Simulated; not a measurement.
Single-point calculation, with input and output: Sn₂Ge₃

System: Sn₂Ge₃ (5 atoms in the cell).
Method: DFT, PBE, plane waves, PAW, no spin polarisation.

The structure was made by a generator, so it may or may not be a known phase.

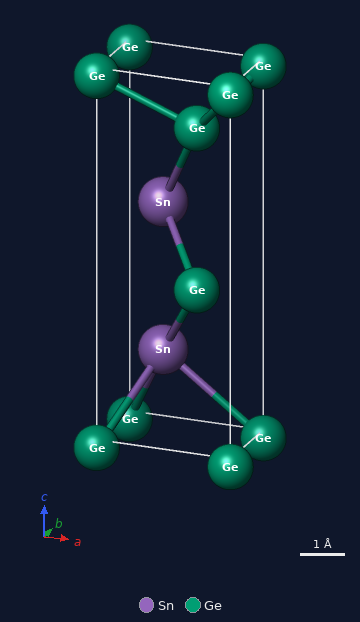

Fig. 1: The input geometry (ball-and-stick view of the cell of the calculation, seen slightly off an axis). Near neighbours in the crystal (not all of them lie inside the picture): Sn has 6 Ge at 2.87 to 3.11 Å; Ge has 3 Ge at 2.59 Å and 3 Sn at 3.05 to 3.11 Å; Ge has 6 Sn at 2.87 to 2.91 Å.

## The input
```yaml
crystal:
  lattice:
    - [4.0296291423, 0.0, 0.0]
    - [-2.0148145711, 3.4897612051, 0.0]
    - [0.0, 0.0, 8.6000754254]
  atoms:
    - { symbol: Sn, position: [0.3333333333, 0.6666666667, 0.2078860943] }
    - { symbol: Sn, position: [0.3333333333, 0.6666666667, 0.6053883581] }
    - { symbol: Ge, position: [0.0, 0.0, 0.9780365418] }
    - { symbol: Ge, position: [0.6666666667, 0.3333333333, 0.4102139873] }
    - { symbol: Ge, position: [0.6666666667, 0.3333333333, 0.8457044384] }
basis:
  ecutwfc: "300 eV"
kpoints:
  mp_grid: { grid: [12, 12, 6] }
hamiltonian:
  xc: pbe
scf:
  occupations: { method: fermi_dirac, width: 0.025 }
output:
  forces: true
  eigenvalues: true
  stress: true
```

Hardware: 1 thread of Arm Neoverse V1, 24 GiB of memory available, shared host.

Launched with:
```bash
dft run input.yaml --threads 1 --pin off --max-ram 2560MiB --backend cpu --events-out ev --progress --plain --runs-dir out
```

## The program's output
```
Warning: basis.ecutwfc = 300 eV is below the records' recommended 420 eV, and the density's cutoff is lower with it unless basis.ecutrho_ratio is high enough to keep the records' density cutoff: compare with a run at a higher cutoff
Engine: dft, aarch64-unknown-linux-gnu
Pseudopotentials: kind: paw
Pseudopotential: Sn, paw, valence charge 14, recommended cutoff 420 eV (normal), Sn.paw
Pseudopotential: Ge, paw, valence charge 14, recommended cutoff 420 eV (normal), Ge.paw
Functional definition: PBE
  parameter kappa = 0.804
  parameter beta = 0.06672455060314922
  exchange = pbe_x(kappa = kappa, mu = beta*pi^2/3)
  correlation = pbe_c(beta = beta)
Crystal: 5 atoms, lattice volume = 120.938 Å³
Basis set: ecut = 300 eV, 1441 PW (Γ), exchange–correlation on 48×48×100 points (8 copies of the dense FFT grid, shifted against one another)
Bands: 42, of which v1, the nominal top of the filled ones, is band 35 counted from 1 (34 counted from 0)
Symmetry: 6 space group operations
Space group: P3m1 (ITA 156), of the structure as read, at distance tolerance 4.9e-5 Å
k-points: 100 of 864 (time reversal used)
Non-local potential: Sn, projectors of the file, l = 0: 2, l = 1: 2, l = 2: 2, l = 3: 2
Non-local potential: Ge, projectors of the file, l = 0: 2, l = 1: 2, l = 2: 3, l = 3: 1
PAW form: soft (Blöchl's): semilocal exchange-correlation on the pseudo side does not see the compensation charge
PAW one-centre angular grid: Sn, 590 points (default); XC on 64 Gauss nodes
PAW one-centre angular grid: Ge, 590 points (default); XC on 64 Gauss nodes
Initial density: superposition of atomic densities (neutral atoms: chi_scale 0, normalization atom), corrected by the library's trained network
Initial wavefunctions: pseudopotential atomic-orbital guess
Functional: x = pbe(κ = 0.804, μ = 0.2195149727645171), c = pbe(β = 0.06672455060314922)
SCF iter   1: F=—  HF=-24932.046589 eV  |F-HF|=—  |Δ(HF+E_count)|=         —  Δρ=1.89e-3  dr2=7.96e-3  ethr=1.77e-3  ⟨swp⟩=6.8  Hψ=16502  notcnv=0  defer=4
preconditioner: auto → Kerker (q_TF=auto, 2.491 Å⁻¹)  [metal: Δε(μ)=0.018 eV  Ē_g=20.815 eV  σ=0.025 eV  W_gap=0.17  n_scr=36 (ndim 8)  ℏωp=28.3 eV  f_vac=0.001  D(μ)=1.79/eV (n_scr^D=4)]
SCF iter   2: F=—  HF=-24932.031293 eV  |F-HF|=—  |Δ(HF+E_count)|=   1.53e-2  Δρ=1.91e-3  dr2=4.25e-3  ethr=1.14e-5  ⟨swp⟩=2.0  Hψ=9031  notcnv=0  defer=171
SCF iter   3: F=—  HF=-24932.031210 eV  |F-HF|=—  |Δ(HF+E_count)|=   8.27e-5  Δρ=9.00e-4  dr2=1.08e-3  ethr=6.08e-6  ⟨swp⟩=2.1  Hψ=5464  notcnv=0  defer=171
SCF iter   4: F=—  HF=-24932.031041 eV  |F-HF|=—  |Δ(HF+E_count)|=   1.69e-4  Δρ=1.68e-4  dr2=5.50e-5  ethr=1.54e-6  ⟨swp⟩=2.0  Hψ=4405  notcnv=0  defer=171
SCF iter   5: F=—  HF=-24932.031058 eV  |F-HF|=—  |Δ(HF+E_count)|=   1.67e-5  Δρ=6.95e-5  dr2=1.08e-5  ethr=7.86e-8  ⟨swp⟩=3.0  Hψ=7624  notcnv=0  defer=171
SCF iter   6: F=—  HF=-24932.031060 eV  |F-HF|=—  |Δ(HF+E_count)|=   2.05e-6  Δρ=2.12e-5  dr2=1.30e-6  ethr=1.54e-8  ⟨swp⟩=2.7  Hψ=7474  notcnv=0  defer=171
SCF iter   7: F=—  HF=-24932.031060 eV  |F-HF|=—  |Δ(HF+E_count)|=   1.91e-7  Δρ=7.77e-6  dr2=1.43e-7  ethr=1.85e-9  ⟨swp⟩=2.0  Hψ=7516  notcnv=0  defer=171
SCF iter   8: F=-24932.031060 eV  HF=-24932.031060 eV  |F-HF|=5.99e-8  |Δ(HF+E_count)|=   9.01e-9  Δρ=4.23e-6  dr2=5.35e-8  ethr=1.43e-10  ⟨swp⟩=8.5  Hψ=16375  notcnv=0
SCF 1 converged in 8 iterations: F = -24932.031060 eV  dr2 = 5.35e-8
  greatest PAW one-centre occupation: 0.997 electrons in one spin orbital (limit 2), on the Ge atom at site 4 (counted from 0), in its partial waves of l = 2
```

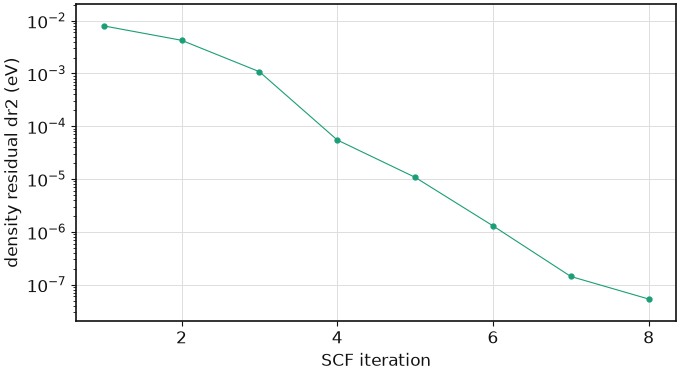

Fig. 2: Convergence of the self-consistent field: density residual dr2 against the SCF iteration. The residual falls at every step.

```
SCF converged after 8 iterations
Free energy (F): -24932.031060 eV
Harris-Foulkes:  -24932.031060 eV  (|F-HF|=5.99e-8)
Internal energy: -24932.027187 eV  (E = F + TS)
E sigma→0 (E₀):  -24932.029123 eV
Entropy (-TS):   -0.003873 eV (-0.775 meV/atom)
Fermi energy:    9.496693 eV
--- Per-component energies (eV) ---
  E_band       = -596.608829
  E_kinetic    = 703.768085
  E_local      = -8853.069597  (includes V_loc(G=0)·N_el)
  E_nonlocal   = 1193.868523
  E_hartree    = 4199.177223
  E_xc         = -991.069322
  E_vxc        = -384.493010  (∫ρ·V_xc dr)
  E_paw        = -14333.312449  (= ΣΔE_a)
  E_vpaw       = -1655.013816  (= ΣTr[D̂ρ^β])
  E_aug_tail   = -0.018334  (compensation charges beyond the density's cutoff)
  E_ewald      = -6851.371317
  E_smearing   = -0.003873  (= −TS)
  E_closure    = 0.000000  (closes the sum)
  Σ components = -24932.031060   (vs F -24932.031060, Δ=0.00e0)
--- Forces (eV/Å), atoms counted from 1 ---
  atom   1  Sn    -0.00000000     0.00000000    -0.01740386
  atom   2  Sn    -0.00000000     0.00000000     0.02794346
  atom   3  Ge    -0.00000000    -0.00000000     0.00421458
  atom   4  Ge     0.00000000    -0.00000000     0.00773029
  atom   5  Ge    -0.00000000     0.00000000    -0.02247491
  max |Σ_I F_I| component: 9.56e-6 eV/Å
--- Stress (GPa, compression-positive) ---
        0.129091      -0.000000       0.000000
       -0.000000       0.129091       0.000000
        0.000000       0.000000       0.019777
  P = ⅓ Tr σ = 0.0927 GPa (0.927 kbar)
--- Band table (eV; the first three rows and the last of 100) ---
  k-point 0: bands = ["-15.2063", "-15.2063", "-15.1369", "-15.1369", "-15.1365", "-15.0695", "-15.0177", "-15.0177", "-15.0107", "-15.0107", "-15.0037", "-15.0037", "-15.0003", "-14.9857", "-14.9857", "-11.9649", "-11.9444", "-11.9444", "-11.9259", "-11.9259", "-11.9171", "-11.9171", "-11.9007", "-11.9007", "-11.8931", "-2.3032", "-0.8829", "0.6720", "5.5293", "5.6902", "9.3367", "9.3367", "9.8667", "9.8667", "10.1967", "10.7186", "11.9757", "11.9757", "12.6557", "12.6557", "12.8299", "13.3591"]
  k-point 1: bands = ["-15.2057", "-15.2057", "-15.1363", "-15.1360", "-15.1360", "-15.0703", "-15.0170", "-15.0170", "-15.0095", "-15.0095", "-15.0032", "-15.0032", "-15.0007", "-14.9845", "-14.9845", "-11.9651", "-11.9441", "-11.9441", "-11.9256", "-11.9256", "-11.9170", "-11.9170", "-11.9004", "-11.9004", "-11.8932", "-2.2588", "-1.0644", "0.9649", "4.5158", "6.6925", "9.3267", "9.3267", "9.9094", "9.9094", "10.1308", "10.7040", "11.7732", "11.7732", "12.7765", "12.8170", "12.8170", "13.4239"]
  k-point 2: bands = ["-15.2046", "-15.2046", "-15.1351", "-15.1347", "-15.1347", "-15.0689", "-15.0166", "-15.0166", "-15.0072", "-15.0072", "-15.0033", "-15.0033", "-14.9992", "-14.9836", "-14.9836", "-11.9640", "-11.9438", "-11.9438", "-11.9254", "-11.9254", "-11.9170", "-11.9170", "-11.8997", "-11.8997", "-11.8936", "-2.1391", "-1.3827", "1.6237", "3.4804", "7.6310", "9.3088", "9.3088", "9.9101", "10.0013", "10.0013", "10.7079", "11.4839", "11.4839", "12.6711", "12.9871", "12.9871", "13.5071"]
  k-point 99: bands = ["-15.1991", "-15.1552", "-15.1546", "-15.1049", "-15.0854", "-15.0594", "-15.0523", "-15.0424", "-15.0409", "-15.0103", "-15.0082", "-14.9949", "-14.9944", "-14.9942", "-14.9649", "-11.9595", "-11.9541", "-11.9503", "-11.9199", "-11.9164", "-11.9151", "-11.9085", "-11.9041", "-11.8993", "-11.8769", "1.1407", "1.2429", "1.5596", "1.9755", "2.9957", "5.5169", "6.8321", "6.8973", "7.4112", "7.4822", "8.2268", "9.1435", "13.6312", "13.7050", "14.3198", "14.9738", "15.1964"]
```

## Summary

```tsv
quantity	value
outcome	converged
space group (tolerance 0.01 Å)	P3m1 (156)
electrons treated	70
free energy	−24932.0311 eV
Fermi energy	9.497 eV
gap on the k-point mesh	none (metallic)
pressure	0.09 GPa
largest force (length of the vector)	0.028 eV/Å
wall time	32 s
peak memory	0.46 GiB
```

## Remarks

Settings chosen away from the usual ones: scf.occupations.method set to fermi_dirac (from gaussian); scf.occupations.width set to 0.025 (from 0.1); basis.ecutwfc set to 300 eV (from 420). These settings are looser than, or depart from, a standard set-up, so the numbers are not reference values for this system. Warnings of the run: the cutoff is below the recommended one.
